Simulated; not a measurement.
```xyz
8

Ag    0.6278   -0.2474    1.3021
C     0.3962   -1.4374    2.9238
O     0.2538   -2.1088    3.8193
S     0.9663    1.1459   -0.5043
C    -0.3589    0.7153   -1.6851
H    -1.3605    0.8976   -1.2705
H    -0.2929   -0.3292   -2.0211
H    -0.2317    1.3639   -2.5642
```

Geometry: PBE0-D4/def2-SVP; core potentials replace the inner electrons of Ag.

Level of theory: RKS PBE0-D4/def2-TZVP.

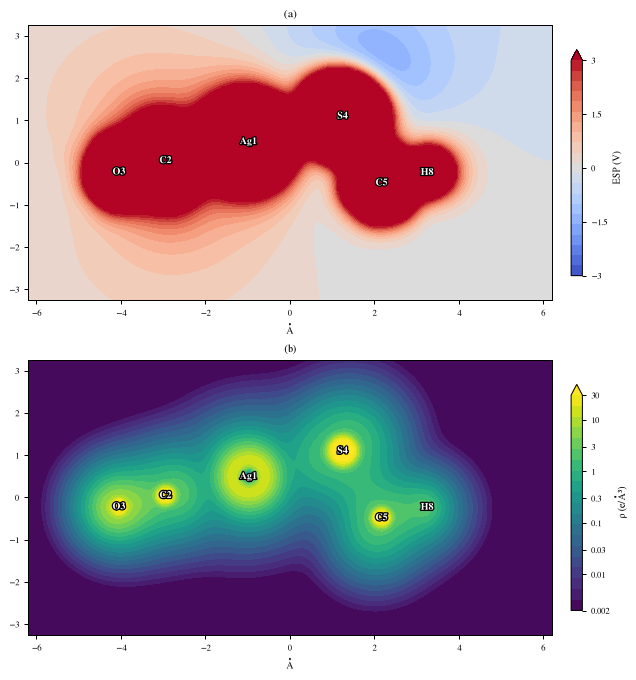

C2H3AgOS (Ag(CO)(SMe)). (a) electrostatic potential; (b) electron density on the plane of atoms Ag1, S4 and C5.

Question: Interpret the plot.

Answer: The plane passes through Ag, C, O, S and H nuclei.
C–O (1.13 Å): ρ is about 4.2 e/Å³ halfway.
C–S (1.83 Å): the density is about 1.2 e/Å³ at the midpoint.
C–Ag (2.02 Å): the density is about 0.79 e/Å³ at the midpoint.
Ag–S (2.31 Å): ρ is about 0.64 e/Å³ halfway.
C–H (1.10 Å): ρ at the midpoint is about 2 e/Å³.
Outside the dense part of the molecule the potential is most negative (−1.5 V) near S4.

Run time: the PBE0-D4/def2-TZVP single point behind this (8 atoms in its input) took 2.3 s on 4 threads of Arm Neoverse V2. Launch command: `dft run in.yaml --threads 4 --pin off --events-out ev --progress --plain --max-ram 3916MiB`. The host was shared with other jobs. The program was a development build.
